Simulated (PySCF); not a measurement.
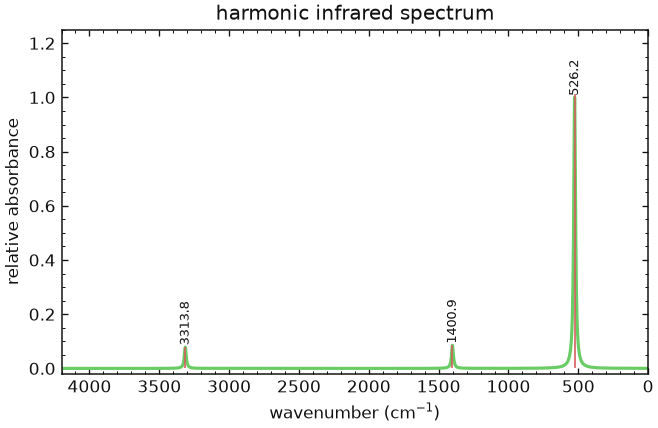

Unscaled harmonic wavenumbers and double-harmonic intensities, PBE0/def2-TZVP, PySCF 2.14.0, isolated molecule. Structures are the lowest points that the searches found. Degenerate modes count as one line, with their intensities summed. Lorentzian lines of 16 cm⁻¹ full width. Close modes add up in the curve.

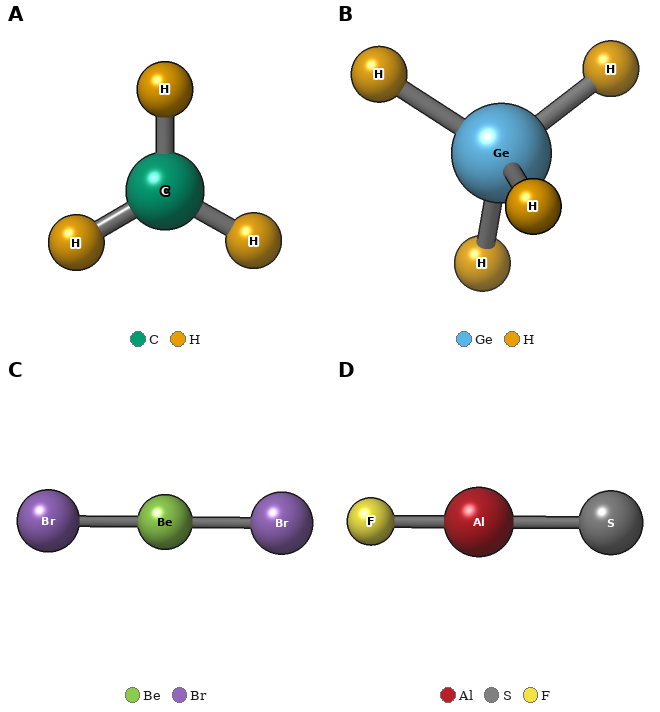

**Which molecule gives this infrared spectrum? The candidates are drawn in the second picture. Charge and spin: A neutral doublet; B neutral singlet; C neutral singlet; D neutral singlet.**

Structure A, CH₃, doublet. It has its most intense lines at 526.2, 1400.9 and 3313.8 cm⁻¹.

Cost: 4 of the runs behind this (PySCF; inputs of 3 to 5 atoms) needed 7.8 to 18 s of wall time each, on 2 to 4 threads of various AMD EPYC and Arm Neoverse processors. The hosts were shared, so the times are rough.
